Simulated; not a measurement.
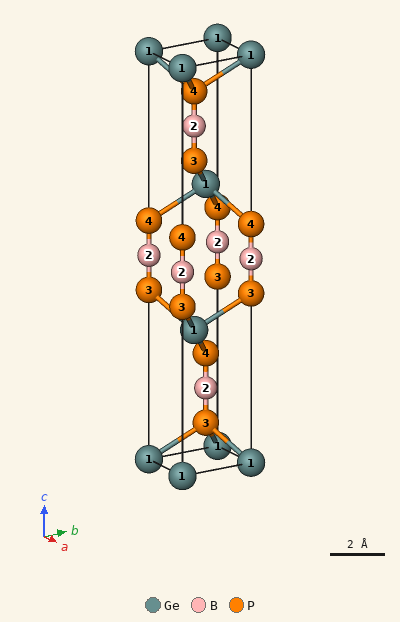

**Figure 1.** The structure as given in the input (ball-and-stick view of the cell 3 times as large as that of the calculation, set on its symmetry axes, seen slightly off an axis; atoms are numbered from 1 in the order of the input). An atom can appear more than once, as a periodic image.

Geometry relaxation, with input and output: GeBP2 (part 1 of 2)

System: GeBP2 (4 atoms in the cell).
Method: DFT PBE, scalar-relativistic, plane waves, PAW, no spin polarisation.

The structure was made by swapping elements on the sites of another compound; it need not be a known phase. It belongs to a series of runs on one base structure; here: CaCN2 type (R-3m, No. 166). Figures and captions count atoms from 1; the log counts them from 0 in places.

Input file
```yaml
crystal:
  lattice:
    - [1.9538987828, 1.1280839882, 5.179113227]
    - [-1.9538987828, 1.1280839882, 5.179113227]
    - [0.0, -2.2561679764, 5.179113227]
  atoms:
    - { symbol: Ge, position: [0.0, 0.0, 0.0] }
    - { symbol: B, position: [0.5, 0.5, 0.5] }
    - { symbol: P, position: [0.415, 0.415, 0.415] }
    - { symbol: P, position: [0.585, 0.585, 0.585] }
basis:
  ecutwfc: 420
kpoints:
  mp_grid: { grid: [6, 6, 6] }
hamiltonian:
  xc: pbe
scf:
  occupations: { method: gaussian, width: 0.1 }
  lower_state_search: "off"
output:
  forces: true
  stress: true
  eigenvalues: true
relax:
  adjacent_minimum: "off"
  f_tol: 0.04
  max_steps: 70
  cell: { stress_tol: 0.4 }
```

Hardware: 1 thread of Arm Neoverse V1, 24 GiB of memory available, shared host.

Run as:
```bash
dft run input.yaml --threads 1 --pin off --max-ram 2560MiB --backend cpu --events-out ev --progress --plain --runs-dir out
```

The program's output
```
basis.fft_grid_basis auto: the FFT boxes are laid along the combinations [[1, 0, -1], [0, 1, -1], [0, 0, 1]] of the cell's own vectors, 3.908, 3.908 and 5.649 Å long. The dense box has 27×27×40 points. Along the cell's own vectors, as sized, it would have 40×40×40, 2.19 times as many. Of the 12 symmetry operations that the crystal satisfies within crystal.symmetry.tolerance (time reversal apart; of a slab, those that keep its plane) the dense box along the cell's own vectors carries 12, and the one as laid loses 8 of those. basis.fft_grid_basis: typed keeps the cell's own vectors: state it where this run's energies or levels are differenced outside the engine with another run's, or held beside a run that keeps those vectors.
Engine: dft, aarch64-unknown-linux-gnu
Pseudopotentials: kind: paw
Pseudopotential: Ge, paw, valence charge 14, recommended cutoff 420 eV (normal), Ge.paw
Pseudopotential: B, paw, valence charge 3, recommended cutoff 420 eV (normal), B.paw
Pseudopotential: P, paw, valence charge 5, recommended cutoff 420 eV (normal), P.paw
Functional definition: PBE
  parameter kappa = 0.804
  parameter beta = 0.06672455060314922
  exchange = pbe_x(kappa = kappa, mu = beta*pi^2/3)
  correlation = pbe_c(beta = beta)
Crystal: 4 atoms, lattice volume = 68.494 Å³
Basis set: ecut = 420 eV, 1367 PW (Γ), FFT grids on a1−a3, a2−a3, a3, exchange–correlation on 54×54×80 points (8 copies of the dense FFT grid, shifted against one another)
Bands: 18, of which v1, the nominal top of the filled ones, is band 14 counted from 1 (13 counted from 0)
Symmetry: 12 space group operations
Space group: R-3m (ITA 166), of the structure as read, at distance tolerance 4.1e-5 Å
k-points: 32 of 216
Non-local potential: Ge, projectors of the file, l = 0: 2, l = 1: 2, l = 2: 3, l = 3: 1
Non-local potential: B, projectors of the file, l = 0: 2, l = 1: 2, l = 2: 1
Non-local potential: P, projectors of the file, l = 0: 2, l = 1: 2, l = 2: 2
PAW form: soft (Blöchl's): semilocal exchange-correlation on the pseudo side does not see the compensation charge
PAW one-centre angular grid: Ge, 590 points (default); XC on 64 Gauss nodes
PAW one-centre angular grid: B, 110 points (default); XC on 64 Gauss nodes
PAW one-centre angular grid: P, 110 points (default); XC on 64 Gauss nodes
Initial density: superposition of atomic densities (neutral atoms: chi_scale 0, normalization atom), corrected by the library's trained network
Initial wavefunctions: pseudopotential atomic-orbital guess
Functional: x = pbe(κ = 0.804, μ = 0.2195149727645171), c = pbe(β = 0.06672455060314922)
SCF iter   1: F=—  HF=-5949.742875 eV  |F-HF|=—  |Δ(HF+E_count)|=         —  Δρ=1.25e-2  dr2=1.57e-1  ethr=1.77e-3  ⟨swp⟩=6.8  Hψ=3454  notcnv=0
preconditioner: auto → LDOS  [metal: Δε(μ)=0.077 eV  Ē_g=9.570 eV  σ=0.100 eV  W_gap=0.37  n_scr=14 (ndim 8)  ℏωp=18.5 eV  f_vac=0.036  D(μ)=1.01/eV (n_scr^D=2)  β→1.0]
SCF iter   2: F=—  HF=-5949.723020 eV  |F-HF|=—  |Δ(HF+E_count)|=   1.99e-2  Δρ=7.92e-3  dr2=1.05e-1  ethr=5.81e-4  ⟨swp⟩=3.1  Hψ=1303  notcnv=0  defer=6
SCF iter   3: F=—  HF=-5949.697904 eV  |F-HF|=—  |Δ(HF+E_count)|=   2.51e-2  Δρ=1.11e-3  dr2=1.56e-3  ethr=3.87e-4  ⟨swp⟩=2.2  Hψ=904  notcnv=0  defer=6
SCF iter   4: F=—  HF=-5949.697593 eV  |F-HF|=—  |Δ(HF+E_count)|=   3.11e-4  Δρ=3.00e-4  dr2=3.37e-5  ethr=5.79e-6  ⟨swp⟩=2.4  Hψ=1051  notcnv=0  defer=6
SCF iter   5: F=—  HF=-5949.697570 eV  |F-HF|=—  |Δ(HF+E_count)|=   2.37e-5  Δρ=7.75e-5  dr2=6.49e-6  ethr=1.25e-7  ⟨swp⟩=2.0  Hψ=1050  notcnv=0  defer=6
SCF iter   6: F=—  HF=-5949.697568 eV  |F-HF|=—  |Δ(HF+E_count)|=   1.70e-6  Δρ=1.97e-5  dr2=2.10e-7  ethr=2.40e-8  ⟨swp⟩=2.0  Hψ=1046  notcnv=0  defer=6
SCF iter   7: F=-5949.697568 eV  HF=-5949.697568 eV  |F-HF|=3.42e-9  |Δ(HF+E_count)|=   2.06e-7  Δρ=2.86e-6  dr2=5.07e-9  ethr=3.70e-10  ⟨swp⟩=8.8  Hψ=3144  notcnv=0
SCF 1 converged in 7 iterations: F = -5949.697568 eV  dr2 = 5.07e-9
  greatest PAW one-centre occupation: 0.998 electrons in one spin orbital (limit 2), on the Ge atom at site 0 (counted from 0), in its partial waves of l = 2
relax step   1: F+E_penalty+E_count = -5949.69756813 eV  Δ(F+E_penalty+E_count) = +0.000e0 eV  max|allowed force component| = 3.278e1 eV/Å  Δτ_max = 0.0000 Å  P = +69.230 GPa  Ω = 68.494 Å³  (7 SCF iters, dr2 threshold 1.00e-7 eV, accepted)
Crystal: 4 atoms, lattice volume = 71.711 Å³
Basis set: ecut = 420 eV, 1423 PW (Γ), FFT grids on a1−a3, a2−a3, a3, exchange–correlation on 54×54×80 points (8 copies of the dense FFT grid, shifted against one another)
Initial density: handed on by an earlier stage of this run
Initial wavefunctions: those handed on with the density
SCF iter   1: F=—  HF=-5958.046288 eV  |F-HF|=—  |Δ(HF+E_count)|=         —  Δρ=4.95e-2  dr2=3.58e0  ethr=3.10e-3  ⟨swp⟩=7.7  Hψ=3489  notcnv=0
preconditioner: auto → LDOS  [metal: Δε(μ)=0.041 eV  Ē_g=9.162 eV  σ=0.100 eV  W_gap=0.22  n_scr=16 (ndim 8)  ℏωp=18.1 eV  f_vac=0.048  D(μ)=1.36/eV (n_scr^D=2)  β→1.0]
SCF iter   2: F=—  HF=-5957.378071 eV  |F-HF|=—  |Δ(HF+E_count)|=   6.68e-1  Δρ=2.42e-2  dr2=1.04e0  ethr=3.10e-3  ⟨swp⟩=4.0  Hψ=1514  notcnv=0  defer=6
SCF iter   3: F=—  HF=-5957.147575 eV  |F-HF|=—  |Δ(HF+E_count)|=   2.30e-1  Δρ=3.59e-3  dr2=1.24e-2  ethr=3.10e-3  ⟨swp⟩=3.0  Hψ=1107  notcnv=0  defer=7
SCF iter   4: F=—  HF=-5957.145028 eV  |F-HF|=—  |Δ(HF+E_count)|=   2.55e-3  Δρ=9.52e-4  dr2=5.13e-4  ethr=4.58e-5  ⟨swp⟩=2.1  Hψ=1150  notcnv=0  defer=7
SCF iter   5: F=—  HF=-5957.144739 eV  |F-HF|=—  |Δ(HF+E_count)|=   2.89e-4  Δρ=2.78e-4  dr2=5.94e-5  ethr=1.90e-6  ⟨swp⟩=2.0  Hψ=1003  notcnv=0  defer=7
SCF iter   6: F=—  HF=-5957.144732 eV  |F-HF|=—  |Δ(HF+E_count)|=   7.26e-6  Δρ=6.30e-5  dr2=2.62e-6  ethr=2.20e-7  ⟨swp⟩=2.0  Hψ=1003  notcnv=0  defer=7
SCF iter   7: F=-5957.144734 eV  HF=-5957.144734 eV  |F-HF|=1.83e-8  |Δ(HF+E_count)|=   2.44e-6  Δρ=9.99e-6  dr2=9.15e-8  ethr=1.48e-9  ⟨swp⟩=9.9  Hψ=3269  notcnv=0
SCF 2 converged in 7 iterations: F = -5957.144734 eV  dr2 = 9.15e-8
relax step   2: F+E_penalty+E_count = -5957.14473432 eV  Δ(F+E_penalty+E_count) = -7.447e0 eV  max|allowed force component| = 1.352e1 eV/Å  Δτ_max = 0.0952 Å  P = +32.441 GPa  Ω = 71.711 Å³  energy of the carried Pulay correction = -1.296e-3 eV  (7 SCF iters, dr2 threshold 4.00e-7 eV, accepted)
Crystal: 4 atoms, lattice volume = 75.306 Å³
Basis set: ecut = 420 eV, 1507 PW (Γ), FFT grids on a1−a3, a2−a3, a3, exchange–correlation on 54×54×80 points (8 copies of the dense FFT grid, shifted against one another)
SCF iter   1: F=—  HF=-5960.033507 eV  |F-HF|=—  |Δ(HF+E_count)|=         —  Δρ=3.07e-2  dr2=1.75e0  ethr=3.10e-3  ⟨swp⟩=6.9  Hψ=3121  notcnv=0
preconditioner: auto → LDOS  [metal: Δε(μ)=0.106 eV  Ē_g=8.975 eV  σ=0.100 eV  W_gap=0.44  n_scr=16 (ndim 8)  ℏωp=17.6 eV  f_vac=0.035  D(μ)=1.65/eV (n_scr^D=8)  β→1.0]
SCF iter   2: F=—  HF=-5959.683596 eV  |F-HF|=—  |Δ(HF+E_count)|=   3.50e-1  Δρ=1.33e-2  dr2=3.05e-1  ethr=3.10e-3  ⟨swp⟩=3.1  Hψ=1341  notcnv=0  defer=6
SCF iter   3: F=—  HF=-5959.628913 eV  |F-HF|=—  |Δ(HF+E_count)|=   5.47e-2  Δρ=3.73e-3  dr2=2.00e-2  ethr=1.13e-3  ⟨swp⟩=3.0  Hψ=1027  notcnv=0  defer=6
SCF iter   4: F=—  HF=-5959.625767 eV  |F-HF|=—  |Δ(HF+E_count)|=   3.15e-3  Δρ=1.04e-3  dr2=1.12e-3  ethr=7.40e-5  ⟨swp⟩=2.1  Hψ=1083  notcnv=0  defer=6
SCF iter   5: F=—  HF=-5959.625393 eV  |F-HF|=—  |Δ(HF+E_count)|=   3.74e-4  Δρ=3.10e-4  dr2=7.73e-5  ethr=4.15e-6  ⟨swp⟩=2.0  Hψ=1010  notcnv=0  defer=6
SCF iter   6: F=—  HF=-5959.625413 eV  |F-HF|=—  |Δ(HF+E_count)|=   2.04e-5  Δρ=8.26e-5  dr2=8.17e-6  ethr=2.86e-7  ⟨swp⟩=2.0  Hψ=1005  notcnv=0  defer=6
SCF iter   7: F=-5959.625417 eV  HF=-5959.625417 eV  |F-HF|=1.05e-7  |Δ(HF+E_count)|=   3.93e-6  Δρ=1.11e-5  dr2=2.43e-7  ethr=1.48e-9  ⟨swp⟩=7.5  Hψ=3441  notcnv=0
SCF 3 converged in 7 iterations: F = -5959.625417 eV  dr2 = 2.43e-7
relax step   3: F+E_penalty+E_count = -5959.62541700 eV  Δ(F+E_penalty+E_count) = -2.481e0 eV  max|allowed force component| = 5.212e0 eV/Å  Δτ_max = 0.0571 Å  P = +13.772 GPa  Ω = 75.306 Å³  energy of the carried Pulay correction = -2.675e-3 eV  (7 SCF iters, dr2 threshold 4.00e-7 eV, accepted)
Crystal: 4 atoms, lattice volume = 78.604 Å³
Basis set: ecut = 420 eV, 1537 PW (Γ), FFT grids on a1−a3, a2−a3, a3, exchange–correlation on 54×54×80 points (8 copies of the dense FFT grid, shifted against one another)
iter 1 solved again at ethr=2.42e-3 eV; its pass at ethr=3.10e-3 eV (dr2=6.52e-1 eV) is discarded
SCF iter   1: F=—  HF=-5960.442223 eV  |F-HF|=—  |Δ(HF+E_count)|=         —  Δρ=1.79e-2  dr2=6.74e-1  ethr=2.42e-3  ⟨swp⟩=1.0  Hψ=3758  notcnv=0
preconditioner: auto → LDOS  [metal: Δε(μ)=0.016 eV  Ē_g=8.750 eV  σ=0.100 eV  W_gap=0.09  n_scr=16 (ndim 8)  ℏωp=17.3 eV  f_vac=0.025  D(μ)=2.88/eV (n_scr^D=28)  β→1.0]
SCF iter   2: F=—  HF=-5960.308021 eV  |F-HF|=—  |Δ(HF+E_count)|=   1.34e-1  Δρ=7.12e-3  dr2=3.96e-2  ethr=2.42e-3  ⟨swp⟩=3.0  Hψ=1001  notcnv=0
SCF iter   3: F=—  HF=-5960.302975 eV  |F-HF|=—  |Δ(HF+E_count)|=   5.05e-3  Δρ=3.29e-3  dr2=2.22e-2  ethr=1.47e-4  ⟨swp⟩=2.1  Hψ=1341  notcnv=0  defer=3
SCF iter   4: F=—  HF=-5960.300378 eV  |F-HF|=—  |Δ(HF+E_count)|=   2.60e-3  Δρ=1.55e-3  dr2=5.74e-3  ethr=8.24e-5  ⟨swp⟩=2.3  Hψ=1029  notcnv=0  defer=3
SCF iter   5: F=—  HF=-5960.299230 eV  |F-HF|=—  |Δ(HF+E_count)|=   1.15e-3  Δρ=3.92e-4  dr2=2.07e-4  ethr=2.12e-5  ⟨swp⟩=2.7  Hψ=991  notcnv=0  defer=3
SCF iter   6: F=—  HF=-5960.299175 eV  |F-HF|=—  |Δ(HF+E_count)|=   5.49e-5  Δρ=9.29e-5  dr2=1.26e-5  ethr=7.66e-7  ⟨swp⟩=2.0  Hψ=1002  notcnv=0  defer=3
SCF iter   7: F=—  HF=-5960.299175 eV  |F-HF|=—  |Δ(HF+E_count)|=   3.10e-7  Δρ=1.78e-5  dr2=4.22e-7  ethr=4.68e-8  ⟨swp⟩=2.0  Hψ=779  notcnv=0  defer=3
SCF iter   8: F=-5960.299175 eV  HF=-5960.299175 eV  |F-HF|=3.98e-9  |Δ(HF+E_count)|=   8.00e-8  Δρ=2.85e-6  dr2=9.22e-9  ethr=1.48e-9  ⟨swp⟩=8.5  Hψ=3065  notcnv=0
SCF 4 converged in 8 iterations: F = -5960.299175 eV  dr2 = 9.22e-9
relax step   4: F+E_penalty+E_count = -5960.29917527 eV  Δ(F+E_penalty+E_count) = -6.738e-1 eV  max|allowed force component| = 1.738e0 eV/Å  Δτ_max = 0.0199 Å  P = +3.976 GPa  Ω = 78.604 Å³  energy of the carried Pulay correction = -3.881e-3 eV  (8 SCF iters, dr2 threshold 4.00e-7 eV, accepted)
Crystal: 4 atoms, lattice volume = 79.523 Å³
Basis set: ecut = 420 eV, 1573 PW (Γ), FFT grids on a1−a3, a2−a3, a3, exchange–correlation on 54×54×80 points (8 copies of the dense FFT grid, shifted against one another)
iter 1 solved again at ethr=5.89e-4 eV; its pass at ethr=3.10e-3 eV (dr2=1.59e-1 eV) is discarded
SCF iter   1: F=—  HF=-5960.427105 eV  |F-HF|=—  |Δ(HF+E_count)|=         —  Δρ=8.20e-3  dr2=1.56e-1  ethr=5.89e-4  ⟨swp⟩=1.4  Hψ=3573  notcnv=0
preconditioner: auto → LDOS  [metal: Δε(μ)=0.017 eV  Ē_g=8.687 eV  σ=0.100 eV  W_gap=0.10  n_scr=16 (ndim 8)  ℏωp=17.2 eV  f_vac=0.017  D(μ)=3.05/eV (n_scr^D=28)  β→1.0]
SCF iter   2: F=—  HF=-5960.399208 eV  |F-HF|=—  |Δ(HF+E_count)|=   2.79e-2  Δρ=3.19e-3  dr2=7.86e-3  ethr=5.80e-4  ⟨swp⟩=2.4  Hψ=909  notcnv=0
SCF iter   3: F=—  HF=-5960.398434 eV  |F-HF|=—  |Δ(HF+E_count)|=   7.73e-4  Δρ=1.76e-3  dr2=6.57e-3  ethr=2.91e-5  ⟨swp⟩=2.1  Hψ=1037  notcnv=0
SCF iter   4: F=—  HF=-5960.397334 eV  |F-HF|=—  |Δ(HF+E_count)|=   1.10e-3  Δρ=4.79e-4  dr2=5.30e-4  ethr=2.43e-5  ⟨swp⟩=2.0  Hψ=985  notcnv=0
SCF iter   5: F=—  HF=-5960.397216 eV  |F-HF|=—  |Δ(HF+E_count)|=   1.18e-4  Δρ=1.67e-4  dr2=1.35e-5  ethr=1.96e-6  ⟨swp⟩=2.0  Hψ=1026  notcnv=0  defer=1
SCF iter   6: F=—  HF=-5960.397225 eV  |F-HF|=—  |Δ(HF+E_count)|=   8.76e-6  Δρ=5.02e-5  dr2=3.38e-6  ethr=5.01e-8  ⟨swp⟩=2.0  Hψ=1008  notcnv=0  defer=1
SCF iter   7: F=-5960.397224 eV  HF=-5960.397225 eV  |F-HF|=2.62e-7  |Δ(HF+E_count)|=   4.17e-7  Δρ=1.51e-5  dr2=3.21e-7  ethr=1.48e-9  ⟨swp⟩=6.0  Hψ=3270  notcnv=0
SCF 5 converged in 7 iterations: F = -5960.397224 eV  dr2 = 3.21e-7
relax step   5: F+E_penalty+E_count = -5960.39722441 eV  Δ(F+E_penalty+E_count) = -9.805e-2 eV  max|allowed force component| = 2.921e-1 eV/Å  Δτ_max = 0.0297 Å  P = +1.136 GPa  Ω = 79.523 Å³  energy of the carried Pulay correction = -4.208e-3 eV  (7 SCF iters, dr2 threshold 4.00e-7 eV, accepted)
Crystal: 4 atoms, lattice volume = 79.998 Å³
Basis set: ecut = 420 eV, 1575 PW (Γ), FFT grids on a1−a3, a2−a3, a3, exchange–correlation on 54×54×80 points (8 copies of the dense FFT grid, shifted against one another)
iter 1 solved again at ethr=2.52e-5 eV; its pass at ethr=3.10e-3 eV (dr2=6.80e-3 eV) is discarded
SCF iter   1: F=—  HF=-5960.405715 eV  |F-HF|=—  |Δ(HF+E_count)|=         —  Δρ=2.06e-3  dr2=6.86e-3  ethr=2.52e-5  ⟨swp⟩=1.8  Hψ=3702  notcnv=0
preconditioner: auto → LDOS  [metal: Δε(μ)=0.019 eV  Ē_g=8.638 eV  σ=0.100 eV  W_gap=0.11  n_scr=16 (ndim 8)  ℏωp=17.1 eV  f_vac=0.011  D(μ)=3.69/eV (n_scr^D=28)  β→1.0]
SCF iter   2: F=—  HF=-5960.404124 eV  |F-HF|=—  |Δ(HF+E_count)|=   1.59e-3  Δρ=7.93e-4  dr2=4.85e-4  ethr=2.52e-5  ⟨swp⟩=2.0  Hψ=850  notcnv=0
SCF iter   3: F=—  HF=-5960.404063 eV  |F-HF|=—  |Δ(HF+E_count)|=   6.16e-5  Δρ=3.49e-4  dr2=2.39e-4  ethr=1.80e-6  ⟨swp⟩=2.0  Hψ=1018  notcnv=0
SCF iter   4: F=—  HF=-5960.404049 eV  |F-HF|=—  |Δ(HF+E_count)|=   1.38e-5  Δρ=1.74e-4  dr2=7.38e-5  ethr=8.85e-7  ⟨swp⟩=2.0  Hψ=869  notcnv=0
SCF iter   5: F=—  HF=-5960.404036 eV  |F-HF|=—  |Δ(HF+E_count)|=   1.31e-5  Δρ=5.99e-5  dr2=3.68e-6  ethr=2.73e-7  ⟨swp⟩=3.0  Hψ=1043  notcnv=0
SCF iter   6: F=-5960.404034 eV  HF=-5960.404034 eV  |F-HF|=1.89e-7  |Δ(HF+E_count)|=   1.18e-6  Δρ=1.41e-5  dr2=3.20e-7  ethr=1.48e-9  ⟨swp⟩=6.2  Hψ=3372  notcnv=0
SCF 6 converged in 6 iterations: F = -5960.404034 eV  dr2 = 3.20e-7
relax step   6: F+E_penalty+E_count = -5960.40403427 eV  Δ(F+E_penalty+E_count) = -6.810e-3 eV  max|allowed force component| = 6.772e-2 eV/Å  Δτ_max = 0.0063 Å  P = -0.192 GPa  Ω = 79.998 Å³  energy of the carried Pulay correction = -4.375e-3 eV  (6 SCF iters, dr2 threshold 4.00e-7 eV, accepted)
Crystal: 4 atoms, lattice volume = 79.759 Å³
iter 1 solved again at ethr=6.62e-7 eV; its pass at ethr=3.10e-3 eV (dr2=1.79e-4 eV) is discarded
SCF iter   1: F=—  HF=-5960.404610 eV  |F-HF|=—  |Δ(HF+E_count)|=         —  Δρ=3.35e-4  dr2=1.84e-4  ethr=6.62e-7  ⟨swp⟩=2.5  Hψ=3580  notcnv=0
preconditioner: auto → Kerker (q_TF=auto, 2.278 Å⁻¹)  [metal: Δε(μ)=0.020 eV  Ē_g=8.654 eV  σ=0.100 eV  W_gap=0.11  n_scr=16 (ndim 8)  ℏωp=17.1 eV  f_vac=0.010  D(μ)=3.68/eV (n_scr^D=28)]
SCF iter   2: F=—  HF=-5960.404598 eV  |F-HF|=—  |Δ(HF+E_count)|=   1.16e-5  Δρ=1.42e-4  dr2=2.07e-5  ethr=6.62e-7  ⟨swp⟩=1.1  Hψ=581  notcnv=0
SCF iter   3: F=—  HF=-5960.404597 eV  |F-HF|=—  |Δ(HF+E_count)|=   1.06e-6  Δρ=5.25e-5  dr2=2.23e-6  ethr=7.67e-8  ⟨swp⟩=1.7  Hψ=640  notcnv=0
SCF iter   4: F=-5960.404597 eV  HF=-5960.404597 eV  |F-HF|=9.48e-9  |Δ(HF+E_count)|=   1.89e-7  Δρ=1.05e-5  dr2=1.51e-7  ethr=1.06e-9  ⟨swp⟩=7.8  Hψ=3075  notcnv=0
SCF 7 converged in 4 iterations: F = -5960.404597 eV  dr2 = 1.51e-7
relax step   7: F+E_penalty+E_count = -5960.40459735 eV  Δ(F+E_penalty+E_count) = -5.631e-4 eV  max|allowed force component| = 2.786e-3 eV/Å  Δτ_max = 0.0020 Å  P = -0.145 GPa  Ω = 79.759 Å³  energy of the carried Pulay correction = -4.291e-3 eV  (4 SCF iters, dr2 threshold 2.87e-7 eV, accepted)
Basis set: ecut = 420 eV, 1575 PW (Γ), FFT grids on a1−a3, a2−a3, a3, exchange–correlation on 54×54×90 points (8 copies of the dense FFT grid, shifted against one another)
Initial wavefunctions: pseudopotential atomic-orbital guess (no wavefunctions were taken with the density)
iter 1 solved again at ethr=1.71e-6 eV; its pass at ethr=3.10e-3 eV (dr2=4.62e-4 eV) is discarded
```

The PBE cell relaxation behind this (4 atoms in its input) took 34 s of wall time on one thread of Arm Neoverse V1. The machine was shared, so the time is rough. The program was a development build.
